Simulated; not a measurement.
# CH5BOSi (SMILES BC1O[SiH2]1): what the fields show

The calculation's input:

```
crystal:
  periodic: [false, false, false]
  atoms:
    - { symbol: B, position_ang: [-0.85179, 1.25089, 0.17731] }
    - { symbol: C, position_ang: [0.45655, 0.53466, -0.02059] }
    - { symbol: O, position_ang: [0.71349, -0.25918, -1.24743] }
    - { symbol: Si, position_ang: [0.37951, -1.35672, -0.11213] }
    - { symbol: H, position_ang: [-1.75461, 1.05633, -0.53883] }
    - { symbol: H, position_ang: [-0.95825, 1.9625, 1.10073] }
    - { symbol: H, position_ang: [1.39422, 0.89147, 0.39056] }
    - { symbol: H, position_ang: [-0.89895, -2.02664, -0.19714] }
    - { symbol: H, position_ang: [1.51982, -2.0533, 0.44752] }
basis:
  gaussian: { orbitals: def2-SVP }
hamiltonian:
  xc: b3lyp
  dispersion: d4
relax:
  f_tol: 0.02
  max_steps: 40
output:
  orbitals: {}
```

Launched as:

```sh
dft run input.yaml --threads 1 --pin off --max-ram 2048MiB --backend cpu --events-out ev --progress --plain --runs-dir out
```

The fields are those of the relaxed geometry.

The calculation used an electronic-structure code, RKS B3LYP-D4/def2-SVP.

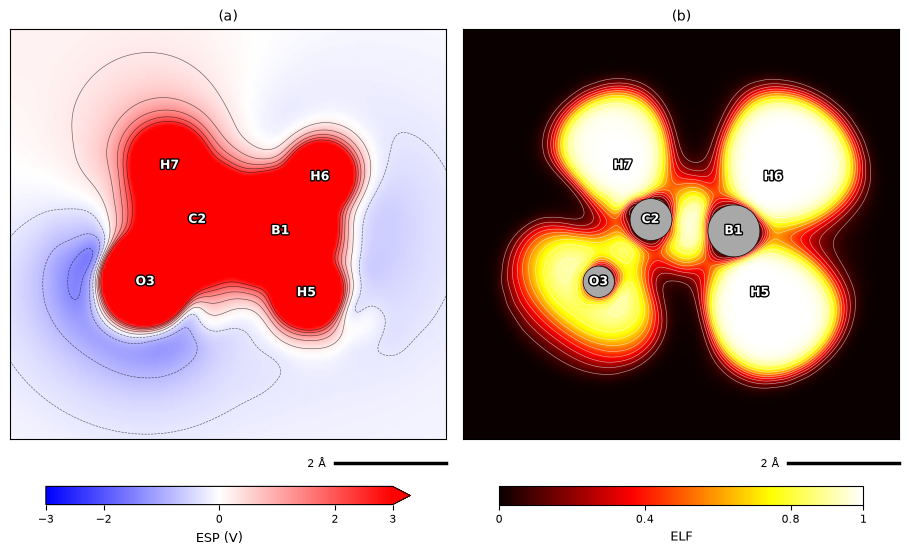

Figure 1. (a) electrostatic potential; (b) ELF on the plane of atoms C2, B1 and H5. Grey discs cover the atomic cores in the ELF map.

Interpret the plot.

Answer. The section cuts through B, C, O and H sites.
C–O (1.46 Å): the ELF peaks at about 0.85 between the atoms, as expected for a polar covalent bond.
C–B (1.50 Å): the ELF peaks at about 0.95 between the atoms (localised, covalent bonding).
C–H (1.10 Å): the ELF climbs to about 1 towards the hydrogen, as it does in any bond to H: a covalent bond by its length.
B–H (1.21 Å): the ELF climbs to about 1 towards the hydrogen: an ordinary covalent bond to hydrogen.
The ELF also peaks beside O3, away from the bonds: lone-pair regions.
In this plane, outside the dense part of the molecule, the potential is most negative (−1.5 V) near O3.

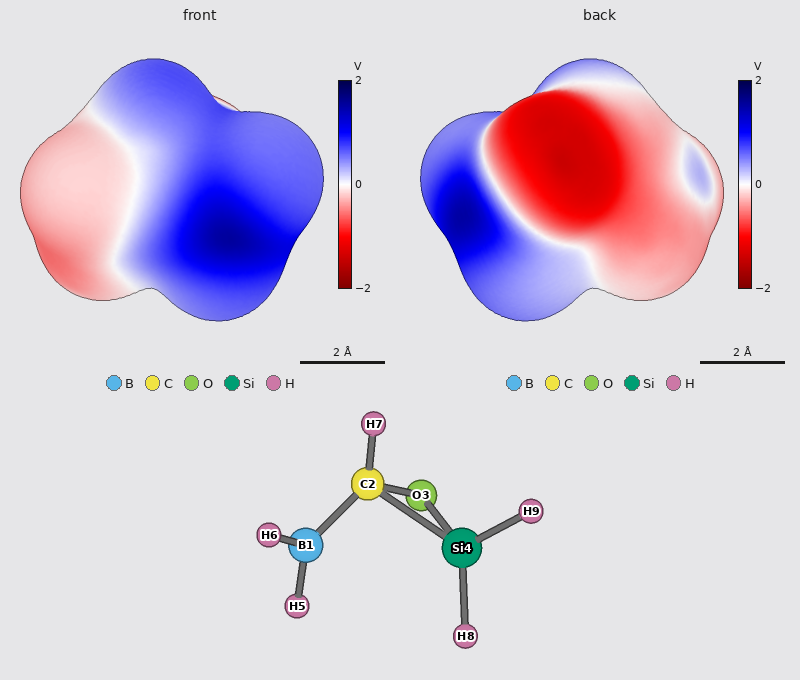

Figure 2. The molecular electrostatic potential painted on the density surface at 0.001 e/bohr³, seen from the front and from behind; red is negative and blue positive. The bare structure is drawn below in the same view.

Which sites attract a positive test charge, and which a negative one?

Answer. A positive charge is drawn to the negative regions and a negative charge to the positive ones. The most negative region (about −1.4 V) lies over O3, the most positive (about +1.5 V) over Si4. O3 is a likely acceptor of a hydrogen bond.

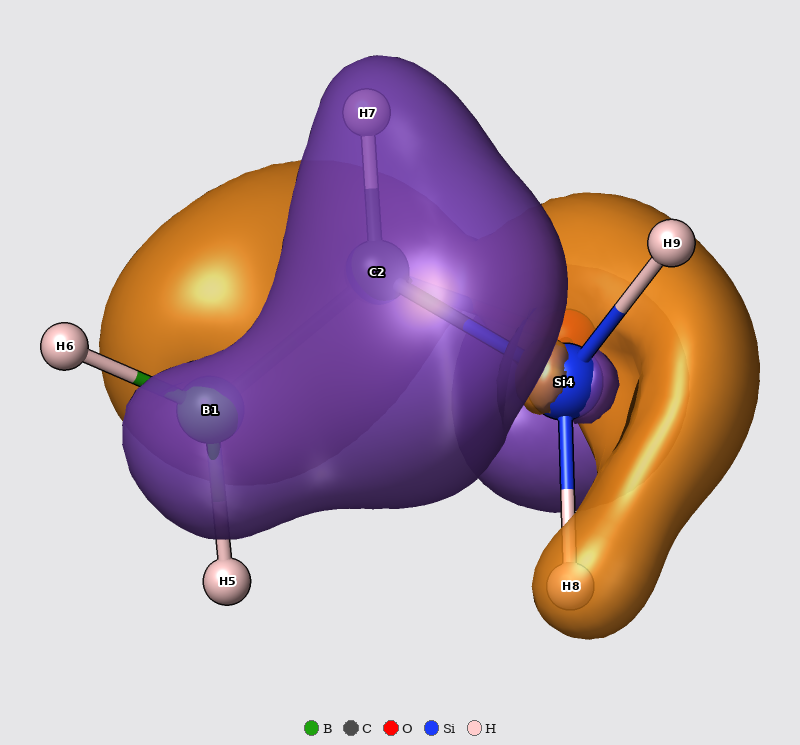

Figure 3. One frontier orbital at ±0.1 Å⁻³ᐟ² (orange and purple are the two phases), seen at a tilt.

Which orbital is it: HOMO or LUMO?

Answer. The HOMO, at −7.35 eV. By Hirshfeld shares it lies mainly on O3 (about 30 %), C2 (about 30 %), Si4 (about 20 %) and B1 (about 15 %).

The B3LYP-D4/def2-SVP relaxation behind this (9 atoms in its input) took 33 s (wall time) on one thread of Arm Neoverse V1, with a peak memory of 0.16 GiB. The host was shared, and the program was a development build.
